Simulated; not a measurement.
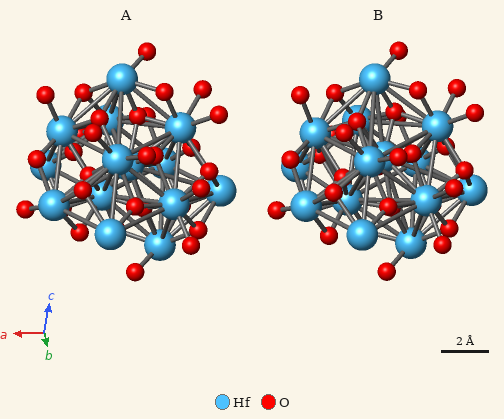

Two geometries of a defect cell of composition Hf33O64 (cell charge −1), drawn at one scale. One is the start of a relaxation, the other its converged end. A ball-and-stick model of the atoms within 5.0 Å of the atom that moves most (axes of the cell of the calculation (origin shifted)), seen from a free direction.

Method: DFT, PBEsol, PAW, plane waves. (plane-wave cutoff 420 eV; k-point mesh 1 × 1 × 1; mesh shifted by (0.25, 0.25, 0.25); collinear spin; atoms relaxed in a fixed cell; force threshold 0.03 eV/Å; at most 80 steps)

Which one is relaxed?

Structure B is the relaxed one. The atom that moves furthest is a Hf atom (0.38 Å along [−1 −1 3]). Largest moves by element: Hf 0.38 Å, O 0.38 Å. The cell stays as it was. Among the contacts that change: Hf–Hf 1.953 → 2.626 Å, Hf–O 2.976 → 2.491 Å, Hf–Hf 3.738 → 3.395 Å, Hf–Hf 3.876 → 4.182 Å. Bond angles that change, for instance: Hf–O–Hf 55.7° → 72.9°, Hf–O–Hf 58.9° → 74.2°, Hf–O–Hf 119.8° → 106.3°. Over 9 geometry steps the energy falls by 9.174 eV per cell of the calculation. The largest force component goes from 15 to 0.016 eV/Å. Cost: 18 s on 1 × NVIDIA GB200 with 8 threads of Arm Neoverse-V2, peak memory 2.2 GiB.

Limits of the set-up: the cell is charged, on a uniform background, and energies carry no finite-size correction.
